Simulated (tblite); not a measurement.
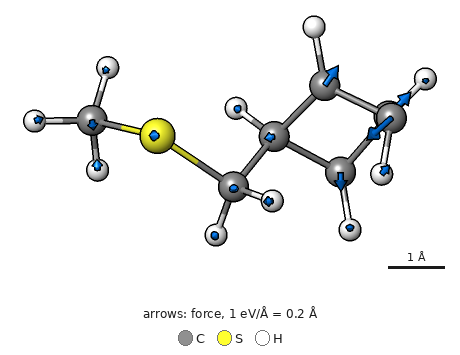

Starting geometry of C₇H₁₁S (multiplicity 2) with the computed forces as blue arrows. A ball-and-stick model, seen at a tilt.

These are results of tblite, GFN2-xTB geometry optimisation, gas phase, not measurements. 

What follows when this structure is relaxed?

Answer. It isn't relaxed: the largest force vector, on a C atom, is 3.65 eV/Å. The final displacements have little in common with the starting forces (cosine between the two patterns 0.30). The largest move after the best rigid fit is that of an H atom, 0.51 Å. Largest moves by element: H 0.51 Å, C 0.18 Å, S 0.12 Å. Some distances before and after: C–C 1.516 → 1.453 Å, C–C 1.488 → 1.538 Å, C–H 1.110 → 1.064 Å, C–H 1.125 → 1.087 Å. Bond angles that change, for instance: C–C–H 113.7° → 140.3°, C–C–H 120.7° → 130.7°, C–C–C 119.0° → 111.6°. Groups turn about C–S by about 25°. After 78 geometry steps the energy has fallen by 0.919 eV.

The GFN2-xTB geometry optimisation behind this (19 atoms in its input) took 0.57 s on one thread of Arm Neoverse V1, with a peak memory of 0.18 GiB. The host was shared, so the time is rough.
